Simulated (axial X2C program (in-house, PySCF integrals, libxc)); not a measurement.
**Relativistic diatomic calculation, with input and output: PbNa⁻**

System: PbNa⁻, single determinant with Ω = 1.
Method: PBE0, two-component X2C with atomic mean-field Coulomb and Gaunt terms, Pb dyall-acv3z, Na dyall-av3z (cores contracted) (axial X2C program (in-house, PySCF integrals, libxc)).

**Input file**
```
{"zs": [82, 11], "q": -1, "bas": ["dyall-acv3z", "dyall-av3z"], "levels": ["PBE0", "HF", "PBE"], "cc": true, "r0": 2.99, "thr": -1.0, "nmax": 90, "npts": 10, "nst": 2, "ntry": 6}
```

The line is the task of a batch: nuclear charges, charge, bases, the levels to run, a first guess of the distance and further settings. This report covers PBE0 with spin-orbit coupling. The log is that of the reference distance 3.118 Å, started from orbitals converged before.

Hardware: 1 thread of Arm Neoverse N1, 24 GiB of memory available, shared host.

Launched within a batch (the task file carries these settings):
```bash
python <driver script> task.json out
```

**The program's output**
```
two-component X2C + atomic mean field  PBE0
basis functions 254  fitting functions 1302  grid points 5087
iter        total energy     max residual
   1     -21054.498420483     5.59e-05
   2     -21054.498420485     8.17e-06
converged
one-electron -29108.30588218  Coulomb 8330.43533542  exact exchange -100.79940813  xc functional -308.70459635  nuclear repulsion 153.08461971  atomic mean-field constant -20.20848896
```

**The points of the curve**

| R (Å) | E (hartree) | dipole (D; origin at the first atom, positive when the second is positive) | highest filled (eV) | lowest empty (eV) |
| --- | --- | --- | --- | --- |
| 2.931 | −21054.497437 | −6.65 | 0.16 | 1.35 |
| 3.025 | −21054.498202 | −6.74 | 0.17 | 1.35 |
| 3.118 | −21054.498420 | −6.83 | 0.18 | 1.35 |
| 3.227 | −21054.498134 | −6.93 | 0.19 | 1.35 |
| 3.336 | −21054.497442 | −7.03 | 0.20 | 1.35 |

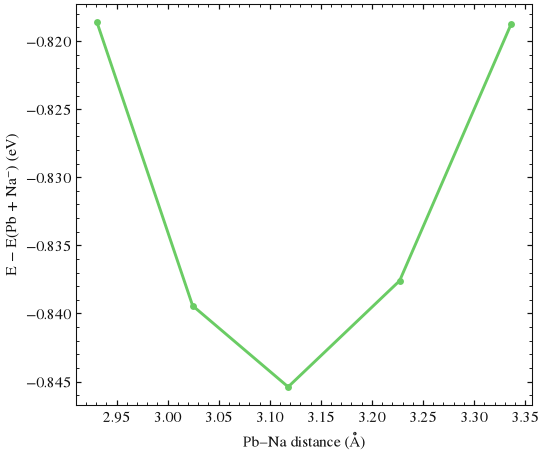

Figure 1. Energy at 5 bond lengths, for one set of occupations held fixed; the line joins the points. A polynomial of degree 3 through 5 points gives rₑ = 3.114 Å, ωₑ = 131.9 cm⁻¹ and Bₑ = 0.08398 cm⁻¹. The minimum lies 0.85 eV below Pb + Na⁻, each computed as one determinant at the same level.

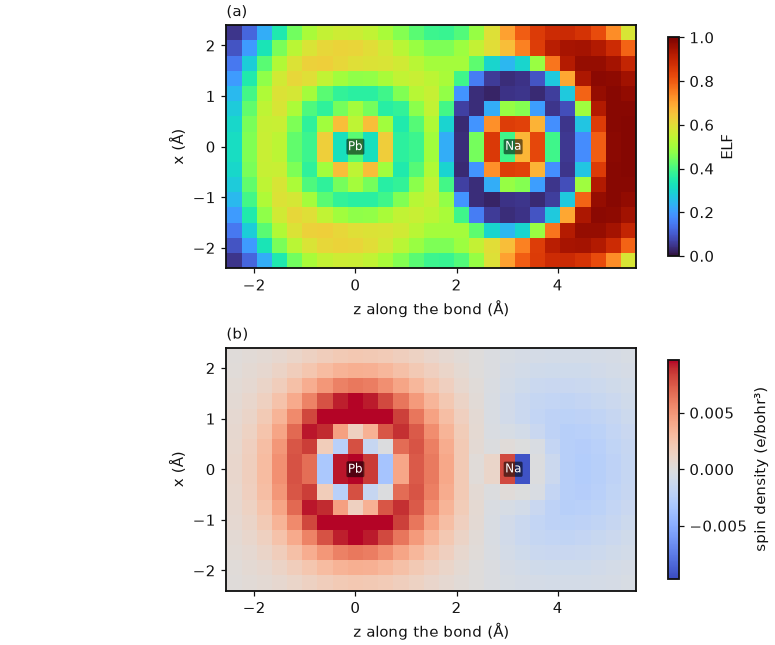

Figure 2. (a) electron localisation function; (b) spin density, in a plane that holds the axis, at 3.12 Å, on points 0.3 Å apart (one half computed, the other mirrored); the structure near the nuclei is finer than these points.

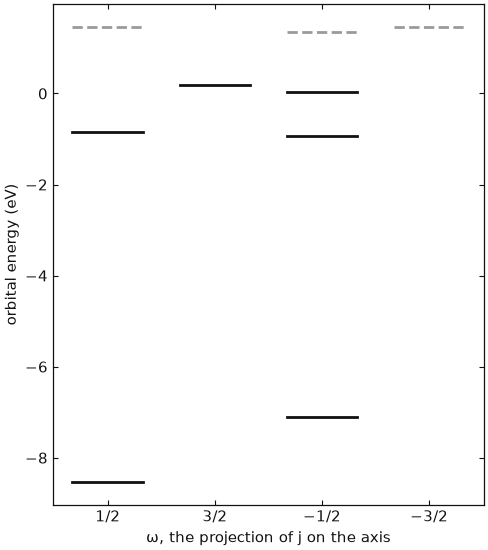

Figure 3. Orbital energies near the frontier at 3.12 Å, filled (solid) and empty (dashed). The highest filled spinor (3/2; 81 % Pb p, 11 % Na p) lies at 0.18 eV, the lowest empty one (−1/2; 78 % Na p, 18 % Na s) at 1.35 eV. A filled level above zero is held only by the finite basis .

**Summary**

```tsv
quantity	value
outcome	converged; a filled level lies above zero
bond length rₑ	3.114 Å
ωₑ	131.9 cm⁻¹
energy at the minimum	−21054.49842 hartree
depth below the fragments	0.85 eV
wall time	28 s
peak memory	0.59 GiB
```

**Notes**

The highest filled level (PBE0, up to 0.20 eV) lies above zero. That is common for anions, where the functional's self-interaction leaves the outer electrons unbound; only the finite basis holds them, so such levels depend on it. Limits: 5 of the 10 points asked for were kept.
